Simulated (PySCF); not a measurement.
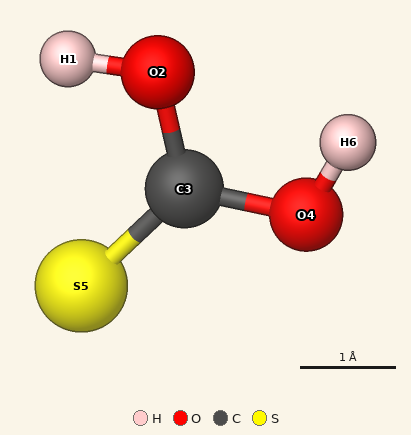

Fig. 1: The structure as given in the input (ball-and-stick view, seen at a tilt; atoms are numbered from 1 in the order of the input). Bond lengths as drawn: C–O 1.32 to 1.34 Å, C–S 1.63 Å and H–O 0.97 Å.

**What a change does: single-point calculation on CH₂O₂S**

System: CH₂O₂S.
Method of run A: RKS PBE-D4/def2-TZVPP, density fitting (PySCF 2.14.0).

The geometry comes from this level: PBE0-D4/def2-TZVP. Text and figures count atoms from 1; the logs count them from 0 in places.

The input, run A:
```python
import json, numpy as np
from pyscf import gto, scf, dft, mp, cc
EV, BOHR = 27.211386245988, 0.529177210903
mol = gto.M(atom="""
H 0.863424 -0.704554 -1.266500
O 0.216125 -0.844013 -0.562685
C 0.054978 0.329558 0.054116
O -0.820783 0.224412 1.035912
S 0.828594 1.703112 -0.344564
H -1.142838 -0.687074 1.078906
""", basis="def2-tzvpp", charge=0, spin=0, max_memory=7225, verbose=0)
def mean_field(mol, dm=None):
    mf = dft.RKS(mol, xc="pbe").density_fit()
    mf.conv_tol = 1e-9; mf.grids.level = 4
    mf.kernel(dm0=dm)
    if not mf.converged: mf = mf.newton().run(mf.mo_coeff, mf.mo_occ)
    assert mf.converged
    return mf
def d4(mol):
    from pyscf.dispersion.dftd4 import DFTD4Dispersion
    real = gto.M(atom=[(mol.atom_pure_symbol(i), mol.atom_coord(i)) for i in range(6)], unit='B', charge=mol.charge, spin=None, basis='def2-svp', verbose=0)
    r = DFTD4Dispersion(real, xc="pbe", atm=True).get_dispersion(grad=True); return r["energy"], r["gradient"]
def energy_and_gradient(mol, dm=None):
    mf = mean_field(mol, dm); e, g = d4(mol)
    return mf, (mf.e_tot + e) * EV, (mf.nuc_grad_method().kernel()[:6] + g) * EV / BOHR
out = {}
mf = mean_field(mol); e = d4(mol)[0]
out.update(energy=(mf.e_tot + e) * EV, converged=True, dispersion=e * EV)
out['s2'] = mf.spin_square()[0]; out['nelec'] = mol.nelec
print(f"Total energy {out['energy']:.6f} eV, <S^2> {out['s2']:.4f}")
json.dump(out, open("out.json", "w"), default=float)
```

Launched with:
```bash
OMP_NUM_THREADS=4 python run.py
```

Hardware: 4 threads of Intel Xeon @ 2.60GHz, 23 GiB of memory available, shared host.

Output (run A):
```
Total energy -15991.761357 eV, <S^2> 0.0000
```

The input of run B differs as follows (lines with − go, lines with + come):
```diff
-    mf = dft.RKS(mol, xc="pbe").density_fit()
+    mf = dft.RKS(mol, xc="b3lypg").density_fit()
-    r = DFTD4Dispersion(real, xc="pbe", atm=True).get_dispersion(grad=True); return r["energy"], r["gradient"]
+    r = DFTD4Dispersion(real, xc="b3lyp", atm=True).get_dispersion(grad=True); return r["energy"], r["gradient"]
```

What does this change do to the results?

The total energies belong to different models, so their difference says nothing on which is more stable or more accurate. The functional changes from PBE to b3lypg.

Output (run B):
```
Total energy -16002.258604 eV, <S^2> 0.0000
```

The two runs side by side:

```tsv
quantity	run A	run B
outcome	converged	converged
total energy (hartree)	−587.686390	−588.072157
basis functions	163	163
wall time (shared host)	5.8 s	5.2 s
```
